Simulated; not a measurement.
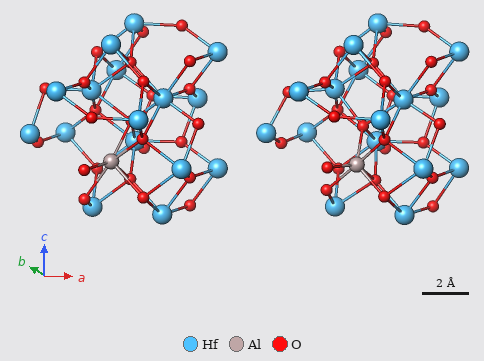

Two geometries of a defect cell of composition Hf₃₁AlO₆₃ (cell charge +1), drawn at one scale. One is the start of a relaxation, the other its converged end. The picture is a ball-and-stick view of the atoms within 5.0 Å of the atom that moves most (axes of the cell of the calculation (origin shifted)), seen slightly off an axis.

The calculation used an electronic-structure code, DFT, PBEsol, PAW, plane waves. Set-up: plane-wave cutoff 420 eV; k-point mesh 1 × 1 × 1; mesh shifted by (0.25, 0.25, 0.25); collinear spin; atoms relaxed in a fixed cell; force threshold 0.03 eV/Å; at most 80 steps.

Question: Which one is relaxed?

Answer: The right one is the relaxed one. An O atom moves most: 0.53 Å along [−2 0 −1]. By element the largest moves are O 0.53 Å, Al 0.31 Å, Hf 0.25 Å. The lattice vectors keep their values. Some distances before and after: Al–O 2.235 → 1.903 Å, Hf–O 2.146 → 2.437 Å, Hf–Hf 3.315 → 3.574 Å, Al–O 2.144 → 2.384 Å. Among the angles between lasting bonds that change: Hf–O–Al 102.1° → 131.4°, O–Al–O 135.2° → 108.1°, O–Hf–O 144.7° → 123.4°. The energy falls by 4.067 eV per cell of the calculation in 7 geometry steps. The largest force component goes from 3.7 to 0.019 eV/Å. The program noted that the starting moments weren't kept.

Limits of the set-up: the cell is charged, on a uniform background, and energies carry no finite-size correction.

Timing: the PBEsol relaxation behind this (95 atoms in its input) took 14 s of wall time on one NVIDIA GB200 GPU, with 8 threads of Arm Neoverse V2. Launch command: `dft run in.yaml --threads 8 --pin off --max-ram 118750MiB --runs-dir r --events-out ev --progress --plain --backend cuda --devices 0, --max-vram 170GiB`. The host was shared, so the time is rough. The program was a development build.
